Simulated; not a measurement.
# Rb2PdAuC6N6: what a guessed cell relaxes into, part 4 of 4

The task: take a trial cell of Rb2PdAuC6N6 to zero force and stress.

DFT PBE, scalar-relativistic, plane waves, PAW. Earlier steps stand in the parts before.

## 6. Full relaxation

The end of the coarse run is made exact in the group found at a tolerance of 0.06 Å and reduced to its primitive cell.

input.yaml

```yaml
crystal:
  lattice:
    - [0.0, 5.6805191222, 5.6805191222]
    - [5.6805191222, 0.0, 5.6805191222]
    - [5.6805191222, 5.6805191222, 0.0]
  atoms:
    - { symbol: Rb, position: [0.25, 0.25, 0.25] }
    - { symbol: Rb, position: [0.75, 0.75, 0.75] }
    - { symbol: Pd, position: [0.5, 0.5, 0.5], spin: 1.01 }
    - { symbol: C, position: [0.7978327028, 0.2021672972, 0.2021672972] }
    - { symbol: C, position: [0.2021672972, 0.7978327028, 0.2021672972] }
    - { symbol: C, position: [0.2021672972, 0.2021672972, 0.7978327028] }
    - { symbol: C, position: [0.2021672972, 0.7978327028, 0.7978327028] }
    - { symbol: C, position: [0.7978327028, 0.2021672972, 0.7978327028] }
    - { symbol: C, position: [0.7978327028, 0.7978327028, 0.2021672972] }
    - { symbol: Au, position: [0.0, 0.0, 0.0], spin: -0.19 }
    - { symbol: "N", position: [0.6943009252, 0.3056990748, 0.3056990748] }
    - { symbol: "N", position: [0.3056990748, 0.6943009252, 0.3056990748] }
    - { symbol: "N", position: [0.3056990748, 0.3056990748, 0.6943009252] }
    - { symbol: "N", position: [0.3056990748, 0.6943009252, 0.6943009252] }
    - { symbol: "N", position: [0.6943009252, 0.3056990748, 0.6943009252] }
    - { symbol: "N", position: [0.6943009252, 0.6943009252, 0.3056990748] }
basis:
  ecutwfc: 420
kpoints:
  mp_grid: { grid: [6, 6, 6] }
hamiltonian:
  xc: pbe
scf:
  occupations: { method: gaussian, width: 0.1 }
output:
  forces: true
  stress: true
  eigenvalues: true
  populations: true
  write_density: true
  write_potential: true
  elf: true
  volumetric_format: npy
magnetization:
  spin_polarized: true
relax:
  adjacent_minimum: "off"
  f_tol: 0.01
  max_steps: 80
  cell: { stress_tol: 0.05 }
```

Run with:

```
dft run input.yaml --threads 1 --pin off --max-ram 2560MiB --backend cpu --events-out ev --progress --plain --runs-dir out
```

What it wrote:

```text
Warning: RAYON_NUM_THREADS=1 ignored (pool sized by the plan → 1); use --threads N
[... 12 set-up lines as earlier in the session ...]
Crystal: 16 atoms, lattice volume = 366.601 Å³
Basis set: ecut = 420 eV, 7239 PW (Γ), exchange–correlation on 108×108×108 points (8 copies of the dense FFT grid, shifted against one another)
Bands: 72, of which v1, the nominal top of the filled ones, is band 55 counted from 1 (54 counted from 0)
[... 1 set-up line as earlier in the session ...]
Space group: Fm-3m (ITA 225), of the structure as read, at distance tolerance 7.2e-5 Å
Magnetic group: BNS 225.116 (UNI 1618), of the structure as read, at distance tolerance 7.2e-5 Å
k-points: 16 of 216
[... 11 set-up lines as earlier in the session ...]
Initial density: superposition of atomic densities (chi_scale 0.1, normalization cell, long waves kept (reshape's long-wave potential 0.07 eV rms))
Starting moments: Σ|m| = 1.2 μB on 2 of 16 sites
[... 2 set-up lines as earlier in the session ...]
SCF iter   1: F=—  HF=-30485.863447 eV  |F-HF|=—  |Δ(HF+E_count)|=         —  Δρ=1.08e-1 (↑1.08e-1 ↓8.97e-2)  dr2=3.21e2  dr2_m=4.15e-1  M=0.042 μB ∫|m|=0.645 μB  β_m=0.30  ethr=3.10e-3  ⟨swp⟩=9.0  Hψ=11044  notcnv=0
preconditioner: auto → Kerker (q_TF=auto, 2.229 Å⁻¹)  [metal: Δε(μ)=0.015 eV  Ē_g=9.705 eV  σ=0.100 eV  W_gap=0.08  n_scr=64 (ndim 8)  ℏωp=17.0 eV  f_vac=0.106  D(μ)=4.62/eV (n_scr^D=14)]
spin=Collinear: Kerker preconditioning applied to the charge; magnetization (m = ρ↑ − ρ↓) channel mixes plain (no charge-response kernel on spin).
SCF iter   2: F=—  HF=-30468.098663 eV  |F-HF|=—  |Δ(HF+E_count)|=    1.78e1  Δρ=6.24e-2 (↑4.84e-2 ↓6.24e-2)  dr2=5.92e1  dr2_m=4.04e-1  M=-0.323 μB ∫|m|=0.399 μB  β_m=0.30  ethr=3.10e-3  ⟨swp⟩=4.0  Hψ=6116  notcnv=0  defer=259
SCF iter   3: F=—  HF=-30460.932951 eV  |F-HF|=—  |Δ(HF+E_count)|=    7.17e0  Δρ=2.23e-2 (↑1.98e-2 ↓2.23e-2)  dr2=5.18e0  dr2_m=6.23e-2  M=0.458 μB ∫|m|=0.804 μB  β_m=0.30  ethr=3.10e-3  ⟨swp⟩=3.0  Hψ=4793  notcnv=0  defer=278
SCF iter   4: F=—  HF=-30459.902256 eV  |F-HF|=—  |Δ(HF+E_count)|=    1.03e0  Δρ=1.64e-2 (↑1.29e-2 ↓1.64e-2)  dr2=3.47e0  dr2_m=1.08e-1  M=0.815 μB ∫|m|=1.057 μB  β_m=0.30  ethr=3.10e-3  ⟨swp⟩=2.0  Hψ=3156  notcnv=0  defer=278
SCF iter   5: F=—  HF=-30459.379320 eV  |F-HF|=—  |Δ(HF+E_count)|=   5.23e-1  Δρ=1.63e-2 (↑1.16e-2 ↓1.63e-2)  dr2=4.76e0  dr2_m=6.14e-2  M=0.100 μB ∫|m|=0.679 μB  β_m=0.30  ethr=3.10e-3  ⟨swp⟩=2.4  Hψ=3461  notcnv=0  defer=278
SCF iter   6: F=—  HF=-30459.560653 eV  |F-HF|=—  |Δ(HF+E_count)|=   1.81e-1  Δρ=1.97e-2 (↑1.07e-2 ↓1.97e-2)  dr2=6.55e0  dr2_m=1.45e-1  M=0.995 μB ∫|m|=1.182 μB  β_m=0.30  ethr=3.10e-3  ⟨swp⟩=2.0  Hψ=3094  notcnv=0  defer=278
SCF iter   7: F=—  HF=-30459.228805 eV  |F-HF|=—  |Δ(HF+E_count)|=   3.32e-1  Δρ=4.68e-3 (↑4.68e-3 ↓3.22e-3)  dr2=2.65e-1  dr2_m=9.42e-3  M=0.605 μB ∫|m|=1.058 μB  β_m=1.00  ethr=3.10e-3  ⟨swp⟩=1.9  Hψ=2827  notcnv=0  defer=279
SCF iter   8: F=—  HF=-30459.241809 eV  |F-HF|=—  |Δ(HF+E_count)|=   1.30e-2  Δρ=6.70e-3 (↑2.94e-3 ↓6.70e-3)  dr2=3.28e-1  dr2_m=5.40e-2  M=0.927 μB ∫|m|=1.382 μB  β_m=0.30  ethr=2.43e-4  ⟨swp⟩=2.2  Hψ=3895  notcnv=0  defer=280
SCF iter   9: F=—  HF=-30459.244387 eV  |F-HF|=—  |Δ(HF+E_count)|=   2.58e-3  Δρ=5.98e-3 (↑1.95e-3 ↓5.98e-3)  dr2=1.83e-1  dr2_m=4.35e-2  M=0.960 μB ∫|m|=1.468 μB  β_m=1.00  ethr=2.43e-4  ⟨swp⟩=1.8  Hψ=2124  notcnv=0  defer=280
SCF iter  10: F=—  HF=-30459.246590 eV  |F-HF|=—  |Δ(HF+E_count)|=   2.20e-3  Δρ=2.95e-3 (↑5.80e-4 ↓2.95e-3)  dr2=7.96e-2  dr2_m=6.12e-3  M=0.992 μB ∫|m|=1.639 μB  β_m=1.00  ethr=1.68e-4  ⟨swp⟩=1.2  Hψ=2033  notcnv=0  defer=280
SCF iter  11: F=—  HF=-30459.247392 eV  |F-HF|=—  |Δ(HF+E_count)|=   8.03e-4  Δρ=5.00e-4 (↑4.62e-4 ↓5.00e-4)  dr2=2.73e-3  dr2_m=4.30e-4  M=0.981 μB ∫|m|=1.704 μB  β_m=0.30  ethr=7.30e-5  ⟨swp⟩=1.4  Hψ=2167  notcnv=0  defer=280
Mixer restart at iter 11: flushing history
spin-set hold released at iteration 11 (site moments contracting): the magnetisation degrees of freedom join the quasi-Newton model from the next iteration; the mixer history was flushed
SCF iter  12: F=—  HF=-30459.253754 eV  |F-HF|=—  |Δ(HF+E_count)|=   6.36e-3  Δρ=5.15e-4 (↑5.15e-4 ↓4.10e-4)  dr2=1.60e-3  dr2_m=5.28e-4  M=0.982 μB ∫|m|=1.728 μB  β_m=0.65  ethr=2.50e-6  ⟨swp⟩=2.3  Hψ=3418  notcnv=0  defer=278
SCF iter  13: F=—  HF=-30459.262297 eV  |F-HF|=—  |Δ(HF+E_count)|=   8.54e-3  Δρ=1.65e-3 (↑2.60e-4 ↓1.65e-3)  dr2=2.46e-2  dr2_m=1.86e-3  M=0.997 μB ∫|m|=1.831 μB  β_m=0.22  ethr=1.46e-6  ⟨swp⟩=2.0  Hψ=3730  notcnv=0  defer=278  recentre
SCF iter  14: F=—  HF=-30459.259127 eV  |F-HF|=—  |Δ(HF+E_count)|=   3.17e-3  Δρ=4.65e-4 (↑4.14e-4 ↓4.65e-4)  dr2=1.14e-3  dr2_m=5.57e-4  M=0.988 μB ∫|m|=1.783 μB  β_m=0.57  ethr=1.46e-6  ⟨swp⟩=2.1  Hψ=3673  notcnv=0  defer=278
SCF iter  15: F=—  HF=-30459.261544 eV  |F-HF|=—  |Δ(HF+E_count)|=   2.42e-3  Δρ=1.72e-4 (↑1.23e-4 ↓1.72e-4)  dr2=4.37e-4  dr2_m=1.22e-5  M=0.992 μB ∫|m|=1.884 μB  β_m=0.52  ethr=1.04e-6  ⟨swp⟩=2.0  Hψ=3738  notcnv=0  defer=278
SCF iter  16: F=—  HF=-30459.261544 eV  |F-HF|=—  |Δ(HF+E_count)|=   6.76e-7  Δρ=1.18e-4 (↑4.76e-5 ↓1.18e-4)  dr2=1.48e-4  dr2_m=1.21e-5  M=0.991 μB ∫|m|=1.890 μB  β_m=0.76  ethr=4.01e-7  ⟨swp⟩=2.0  Hψ=2365  notcnv=0  defer=278
SCF iter  17: F=—  HF=-30459.261506 eV  |F-HF|=—  |Δ(HF+E_count)|=   3.72e-5  Δρ=3.45e-5 (↑3.45e-5 ↓2.84e-5)  dr2=5.89e-5  dr2_m=6.19e-7  M=0.992 μB ∫|m|=1.894 μB  β_m=0.88  ethr=1.36e-7  ⟨swp⟩=2.0  Hψ=2318  notcnv=0  defer=278
SCF iter  18: F=—  HF=-30459.261483 eV  |F-HF|=—  |Δ(HF+E_count)|=   2.32e-5  Δρ=2.73e-5 (↑2.73e-5 ↓2.41e-5)  dr2=1.19e-5  dr2_m=6.93e-7  M=0.991 μB ∫|m|=1.896 μB  β_m=0.87  ethr=5.40e-8  ⟨swp⟩=2.4  Hψ=3125  notcnv=0  defer=278
SCF iter  19: F=—  HF=-30459.261480 eV  |F-HF|=—  |Δ(HF+E_count)|=   2.86e-6  Δρ=1.38e-5 (↑9.01e-6 ↓1.38e-5)  dr2=2.00e-6  dr2_m=3.05e-7  M=0.991 μB ∫|m|=1.894 μB  β_m=0.93  ethr=1.09e-8  ⟨swp⟩=2.0  Hψ=3701  notcnv=0  defer=278
SCF iter  20: F=—  HF=-30459.261481 eV  |F-HF|=—  |Δ(HF+E_count)|=   7.93e-8  Δρ=4.81e-6 (↑4.74e-6 ↓4.81e-6)  dr2=5.68e-7  dr2_m=2.35e-8  M=0.991 μB ∫|m|=1.892 μB  β_m=0.97  ethr=1.84e-9  ⟨swp⟩=2.0  Hψ=3228  notcnv=0  defer=278
iter 21 did not close the SCF: its close was put off until two iterations running show no level that it waits for move by more than its bar (scf_convergence_deferred on its scf_iter line)
SCF iter  21: F=-30459.261481 eV  HF=-30459.261481 eV  |F-HF|=1.57e-8  |Δ(HF+E_count)|=   3.19e-8  Δρ=1.89e-6 (↑7.30e-7 ↓1.89e-6)  dr2=3.30e-8  dr2_m=1.88e-9  M=0.991 μB ∫|m|=1.892 μB  β_m=0.98  ethr=9.17e-11  ⟨swp⟩=17.8  Hψ=19351  notcnv=0
iter 22 did not close the SCF: its close was put off until two iterations running show no level that it waits for move by more than its bar (scf_convergence_deferred on its scf_iter line)
SCF iter  22: F=-30459.261481 eV  HF=-30459.261481 eV  |F-HF|=2.17e-8  |Δ(HF+E_count)|=   2.39e-9  Δρ=1.10e-6 (↑6.64e-7 ↓1.10e-6)  dr2=2.71e-8  dr2_m=3.06e-10  M=0.991 μB ∫|m|=1.892 μB  β_m=0.97  ethr=3.03e-11  ⟨swp⟩=5.9  Hψ=12799  notcnv=0
SCF iter  23: F=-30459.261481 eV  HF=-30459.261481 eV  |F-HF|=3.34e-9  |Δ(HF+E_count)|=  4.87e-10  Δρ=5.24e-7 (↑2.21e-7 ↓5.24e-7)  dr2=4.71e-9  dr2_m=1.37e-10  M=0.991 μB ∫|m|=1.892 μB  ethr=2.49e-11  ⟨swp⟩=6.0  Hψ=11446  notcnv=0
SCF 1 converged in 23 iterations: F = -30459.261481 eV  dr2 = 4.71e-9
relax step   1: F+E_penalty+E_count = -30459.26148058 eV  Δ(F+E_penalty+E_count) = +0.000e0 eV  max|allowed force component| = 1.889e-1 eV/Å  Δτ_max = 0.0000 Å  P = +0.058 GPa  Ω = 366.601 Å³  (23 SCF iters, dr2 threshold 1.00e-7 eV, accepted)
[... 18 lines left out ...]
relax step   2: F+E_penalty+E_count = -30459.26282846 eV  Δ(F+E_penalty+E_count) = -1.348e-3 eV  max|allowed force component| = 1.565e-2 eV/Å  Δτ_max = 0.0088 Å  P = -0.029 GPa  Ω = 368.477 Å³  energy of the carried Pulay correction = -2.746e-3 eV  (10 SCF iters, dr2 threshold 1.60e-6 eV, accepted)
[... 16 lines left out ...]
relax step   3: F+E_penalty+E_count = -30459.26351549 eV  Δ(F+E_penalty+E_count) = -6.870e-4 eV  max|allowed force component| = 8.534e-3 eV/Å  Δτ_max = 0.0033 Å  P = +0.002 GPa  Ω = 368.233 Å³  energy of the carried Pulay correction = -2.390e-3 eV  (11 SCF iters, dr2 threshold 1.53e-8 eV, accepted)
[... 12 lines left out ...]
relax step   4: F+E_penalty+E_count = -30459.26593028 eV  Δ(F+E_penalty+E_count) = -2.415e-3 eV  max|allowed force component| = 8.329e-3 eV/Å  Δτ_max = 0.0000 Å  P = +0.012 GPa  Ω = 368.233 Å³  stress off target by 1.20e-2 GPa  SCF on the basis re-selected at this cell (its energy is not comparable with the rows above)  (8 SCF iters)
basis re-selected at this cell: Δ(F+E_penalty+E_count) = -2.415e-3 eV, ΔP = +0.010 GPa vs the last step (what re-selecting the basis moved, of the pressure what is left beyond the Pulay correction that the steps carried, after the strain that the cell walked since its last selection, with what the two solves' SCF thresholds leave and, on support functions, any second-order correction that the steps lacked; it is no measure of the basis error at this ecutwfc). This SCF's stress stands 1.20e-2 GPa from its target on what of the cell is left free (relax.cell.stress_tol is 5.00e-2 GPa) and its largest allowed force component is 8.33e-3 eV/Å (relax.f_tol is 1.00e-2 eV/Å): within both
SCF converged after 8 iterations
Magnetization: 0.9975 μB (54.9987 up, 54.0013 down)
Absolute magnetization: 1.9324 μB (∫|ρ↑−ρ↓|, with the PAW one-centre terms)
Spin contamination: 0.2611 ħ² per cell (⟨S²⟩ above its minimum at these occupations)
Per-site moments (μB) at R_I (Å): [(-0.00019472718332229062, 1.6738216642215997), (-0.00019472718332246683, 1.6738216642215997), (0.9336534702813124, 0.9081977050557024), (-0.008317980096490606, 0.4847184469303088), (-0.008317980096490596, 0.4847184469303088), (-0.008317980096490603, 0.48471844693030897), (-0.008317980096490481, 0.4847184469303075), (-0.008317980096490478, 0.4847184469303075), (-0.008317980096490513, 0.4847184469303075), (-0.1826930653198943, 0.9537693794193524), (0.03310845662678236, 0.4847184469303088), (0.03310845662678235, 0.4847184469303088), (0.0331084566267824, 0.48471844693030897), (0.03310845662678206, 0.4847184469303075), (0.033108456626782114, 0.4847184469303075), (0.033108456626782135, 0.4847184469303075)]
Free energy (F): -30459.265930 eV
Harris-Foulkes:  -30459.265930 eV  (|F-HF|=4.18e-10)
Internal energy: -30459.244693 eV  (E = F + TS)
E sigma→0 (E₀):  -30459.255312 eV
Entropy (-TS):   -0.021238 eV (-1.327 meV/atom)
Fermi energy:    3.750107 eV
--- Per-component energies (eV) ---
  E_band       = -1442.364913
  E_kinetic    = 2765.974915
  E_local      = -13037.534280  (includes V_loc(G=0)·N_el)
  E_nonlocal   = 1094.975333
  E_hartree    = 5095.451725
  E_xc         = -1282.998488
  E_vxc        = -1542.501822  (∫ρ·V_xc dr)
  E_paw        = -20049.026221  (= ΣΔE_a)
  E_vpaw       = -914.184308  (= ΣTr[D̂ρ^β])
  E_aug_tail   = 0.002198  (compensation charges beyond the density's cutoff)
  E_ewald      = -5046.089874
  E_smearing   = -0.021238  (= −TS)
  E_closure    = -0.000000  (closes the sum)
  Σ components = -30459.265930   (vs F -30459.265930, Δ=0.00e0)
--- Forces (eV/Å), atoms counted from 1 ---
  atom   1  Rb    -0.00000000    -0.00000000    -0.00000000
  atom   2  Rb     0.00000000     0.00000000     0.00000000
  atom   3  Pd     0.00000000    -0.00000000     0.00000000
  atom   4  C     -0.00548013     0.00000000     0.00000000
  atom   5  C      0.00000000    -0.00548013     0.00000000
  atom   6  C      0.00000000     0.00000000    -0.00548013
  atom   7  C      0.00548013    -0.00000000    -0.00000000
  atom   8  C     -0.00000000     0.00548013    -0.00000000
  atom   9  C     -0.00000000    -0.00000000     0.00548013
  atom  10  Au    -0.00000000     0.00000000     0.00000000
  atom  11  N      0.00832903    -0.00000000    -0.00000000
  atom  12  N     -0.00000000     0.00832903    -0.00000000
  atom  13  N     -0.00000000     0.00000000     0.00832903
  atom  14  N     -0.00832903     0.00000000     0.00000000
  atom  15  N      0.00000000    -0.00832903    -0.00000000
  atom  16  N      0.00000000     0.00000000    -0.00832903
  max |Σ_I F_I| component: 3.99e-17 eV/Å
--- Stress (GPa, compression-positive) ---
        0.012006       0.000000       0.000000
        0.000000       0.012006       0.000000
        0.000000       0.000000       0.012006
  P = ⅓ Tr σ = 0.0120 GPa (0.120 kbar)
--- Band table (eV; the first three rows and the last of 32) ---
  k-point 0 ↑: bands = ["-102.2170", "-81.9478", "-53.6463", "-53.6463", "-53.6463", "-47.6739", "-47.6739", "-47.6739", "-24.7795", "-24.7790", "-15.0249", "-14.8924", "-14.8924", "-14.8924", "-14.8678", "-14.8678", "-8.8253", "-8.8253", "-8.8253", "-8.8153", "-8.8153", "-8.8153", "-5.5591", "-4.5767", "-4.5767", "-3.8567", "-3.8567", "-3.8567", "-3.5135", "-2.8593", "-2.8593", "-2.1181", "-2.1181", "-2.1181", "-1.1303", "-1.1303", "-1.1303", "-0.9667", "-0.9667", "-0.9667", "-0.8474", "-0.8474", "-0.8474", "-0.6212", "-0.6212", "-0.6212", "-0.5906", "-0.5906", "-0.5906", "0.9520", "0.9520", "0.9520", "2.3934", "2.3934", "4.0406", "4.0406", "5.3933", "6.4791", "6.4791", "6.4791", "6.6545", "6.6545", "6.6545", "7.2878", "7.4647", "7.4647", "7.4647", "7.7665", "7.7665", "8.5864", "8.5864", "8.5864"]
[... 3 lines left out ...]
--- Relaxed structure (3 steps of the walk, 3 accepted, 1 SCFs on fresh bases) ---
  F+E_penalty+E_count = -30459.26593028 eV   max|allowed force component| = 8.329e-3 eV/Å   (the final SCF, on the basis selected at the relaxed cell)
  cell:  # Å, volume = 368.2331 Å³
    - [-3.5587989042255136e-34, 5.688934621588761, 5.688934621588761]
    - [5.688934621588761, -2.5247966498937716e-34, 5.688934621588761]
    - [5.688934621588761, 5.688934621588761, -3.0263723343819313e-34]
  atoms:
    - { symbol: Rb, position: [0.25, 0.25, 0.25] }
    - { symbol: Rb, position: [0.75, 0.75, 0.75] }
    - { symbol: Pd, position: [0.5, 0.5, 0.5] }
    - { symbol: C, position: [0.7967837260989616, 0.20321627390103836, 0.20321627390103836] }
    - { symbol: C, position: [0.20321627390103836, 0.7967837260989616, 0.20321627390103836] }
    - { symbol: C, position: [0.20321627390103836, 0.20321627390103836, 0.7967837260989616] }
    - { symbol: C, position: [0.20321627390103847, 0.7967837260989615, 0.7967837260989614] }
    - { symbol: C, position: [0.7967837260989615, 0.20321627390103847, 0.7967837260989614] }
    - { symbol: C, position: [0.7967837260989615, 0.7967837260989615, 0.20321627390103847] }
    - { symbol: Au, position: [-7.157370760237398e-21, 1.6700531773888138e-20, 1.1928951267062723e-20] }
    - { symbol: N, position: [0.6935064781585389, 0.3064935218414611, 0.30649352184146106] }
    - { symbol: N, position: [0.3064935218414611, 0.6935064781585389, 0.30649352184146106] }
    - { symbol: N, position: [0.3064935218414611, 0.3064935218414611, 0.6935064781585389] }
    - { symbol: N, position: [0.30649352184146095, 0.693506478158539, 0.6935064781585392] }
    - { symbol: N, position: [0.693506478158539, 0.30649352184146095, 0.6935064781585392] }
    - { symbol: N, position: [0.693506478158539, 0.693506478158539, 0.30649352184146095] }
--- Löwdin populations: 16 sites ---
  site symbol       q [e]    m [muB]
     0     Rb      8.1464    -0.0002
     1     Rb      8.1464    -0.0002
     2     Pd     16.6523     0.8772
     3      C      4.2087    -0.0518
     4      C      4.2087    -0.0518
     5      C      4.2087    -0.0518
     6      C      4.2087    -0.0518
     7      C      4.2087    -0.0518
     8      C      4.2087    -0.0518
     9     Au     17.9522    -0.1585
    10      N      5.3355     0.0910
    11      N      5.3355     0.0910
    12      N      5.3355     0.0910
    13      N      5.3355     0.0910
    14      N      5.3355     0.0910
    15      N      5.3355     0.0910
  spilling = 0.007685 (of n_electrons = 109.000000)
```

It took 3.8 min on 1 thread of Intel Xeon Platinum 8488C (Sapphire Rapids), shared host; peak memory 1.1 GiB.

The steps of the relaxation:

```
step  energy from step 1 (eV/cell)  largest force component (eV/Å)  pressure (GPa)  volume (Å³)
   1                        0.0000                          0.1889            0.06       366.60
   2                       -0.0013                          0.0157           -0.03       368.48
   3                       -0.0020                          0.0085            0.00       368.23
   4                       -0.0044                          0.0083            0.01       368.23
```

Step 1 is the start. Step 4 repeats the geometry before it on a plane-wave basis chosen anew for that cell, so its energy need not be comparable with the rows above.

|  | before | after | change |
| --- | --- | --- | --- |
| a (Å) | 8.033 | 8.045 | +0.1 % |
| b (Å) | 8.033 | 8.045 | +0.1 % |
| c (Å) | 8.033 | 8.045 | +0.1 % |
| volume (Å³/atom) | 22.91 | 23.01 | +0.4 % |
| shortest distance (Å) | 1.176 | 1.175 | -0.1 % |
| space group (0.01 Å) | Fm-3m | Fm-3m | same |

The run keeps the 48 symmetry operations of the start, so it could not have lowered the symmetry.

Per atom:

```
atom  moment in the atom's sphere (μB)  Löwdin electrons
 Rb1                              0.00              8.15
 Rb2                              0.00              8.15
 Pd3                              0.93             16.65
  C4                             -0.01              4.21
  C5                             -0.01              4.21
  C6                             -0.01              4.21
  C7                             -0.01              4.21
  C8                             -0.01              4.21
  C9                             -0.01              4.21
Au10                             -0.18             17.95
 N11                              0.03              5.34
 N12                              0.03              5.34
 N13                              0.03              5.34
 N14                              0.03              5.34
 N15                              0.03              5.34
 N16                              0.03              5.34
```

The Löwdin counts miss 0.84 of the 109 electrons, which the atomic orbitals do not span, so they are no charges.

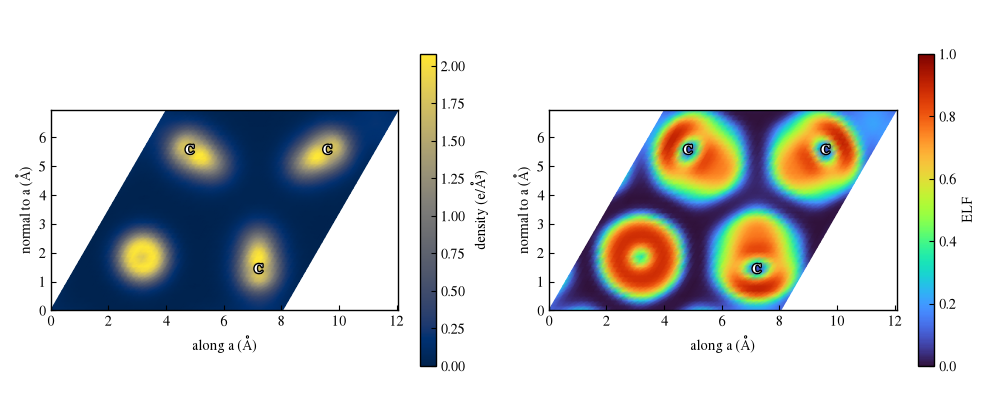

Density (left) and ELF (right) in a lattice plane of the grid's cell (edges 8.05 and 8.05 Å, at 0.203 of the third edge), which holds C. Only atoms in the plane are labelled. Both are smooth fields of the valence electrons: close to the nuclei they are not physical.

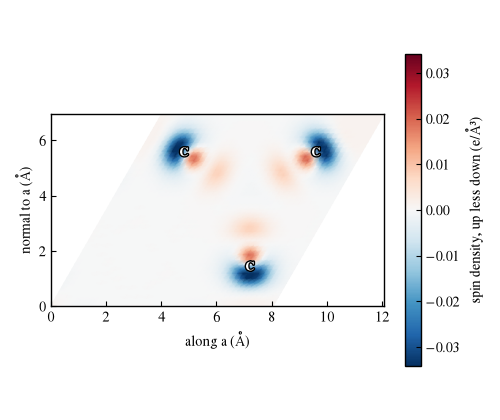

Spin density in a lattice plane of the grid's cell (edges 8.05 and 8.05 Å, at 0.203 of the third edge), which holds C.

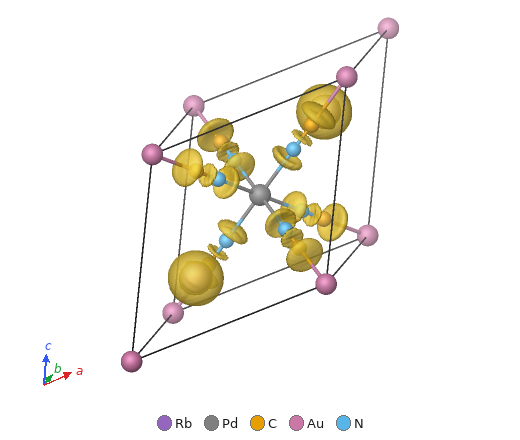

Surface of ELF = 0.84, drawn in one cell.

Maxima of ELF outside the ion cores: 0.93 in the shell around C, 0.6 Å from C; 0.90 in the shell around N, 0.7 Å from N; 0.86 between the atoms, 0.7 Å from N.

## 7. Outcome

What follows sums up all 4 parts. Changes of volume or cell count from the first structure of part 1.

| quantity | value |
| --- | --- |
| symmetry at the end (tolerance 0.05 Å) | space group Fm-3m (No. 225) |
| conventional cell | a = 11.378 Å, b = 11.378 Å, c = 11.378 Å, α = 90.00°, β = 90.00°, γ = 90.00° |
| volume | 23.01 Å³/atom |
| energy over the elements (uncorrected; H, N, O, F and Cl as molecules) | +0.46 eV/atom |
| gap on the mesh | none (metal) |
| total moment | 1.00 μB/cell |

The space group Fm-3m (No. 225) is kept, and the volume per atom grows by 37.4 % from the first guess. The formation energy is positive, so the separate elements lie lower. No finished test with a distortion of lower symmetry is shown, so the end may be a saddle point. The runs treat Au without spin-orbit coupling. Other magnetic orders were not searched.
